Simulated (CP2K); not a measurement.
# Pair distribution of 70SiO₂–30Na₂O (mol %) glass

A 70SiO₂–30Na₂O (mol %) glass at 2.49 g/cm³. 120 atoms were held at 4000 K as a melt, then quenched to 300 K at 60 K/ps, with the pair potential of Pedone and co-workers (2006). After that cell and atoms were relaxed with PBE in CP2K. g(r) compares the number of pairs at each distance with that of a uniform spread of atoms, here smoothed by 0.05 Å.

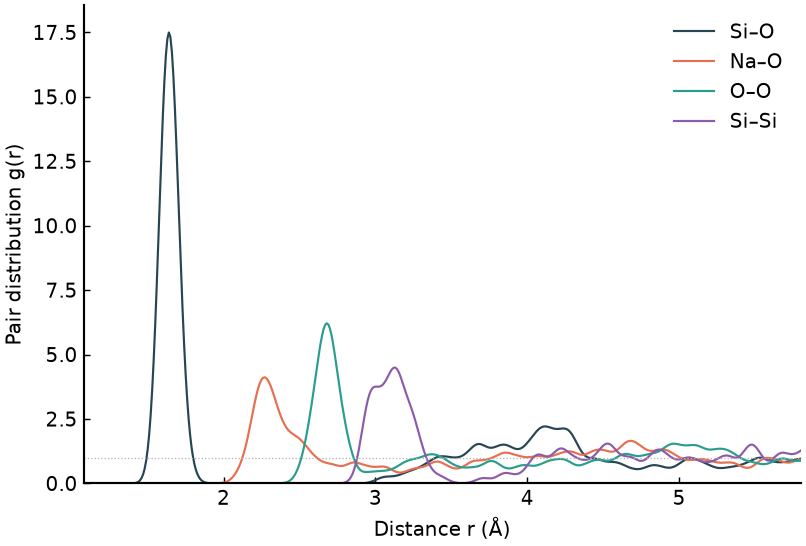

The Si–O bonds average 1.65 Å, with a spread of 0.04 Å, and no Si–O pair lies between 1.79 and 3.03 Å, so neighbours can be counted without a choice of cutoff: every Si atom has four. The first O–O peak is at 2.68 Å, 1.63 times the bond length; in a regular tetrahedron the edge is 1.63 times the distance from the centre to a corner. g(r) of Na–O peaks at 2.3 Å. The first shell has no sharp end: counted to 3.2 Å, a Na atom has 5.2 O neighbours on average, and 0.1 Å less or more makes that 5.1 or 5.7. The curves end at 5.8 Å, half the width of the periodic box.

Values given without a source come from calculations.

Run time: 23 min on 8 MPI ranks of Arm Neoverse V1, shared host (CP2K, relaxation, PBE, Na6Si7O17, 120 atoms, k-mesh 1×1×1, basis DZVP-MOLOPT-SR-GTH).
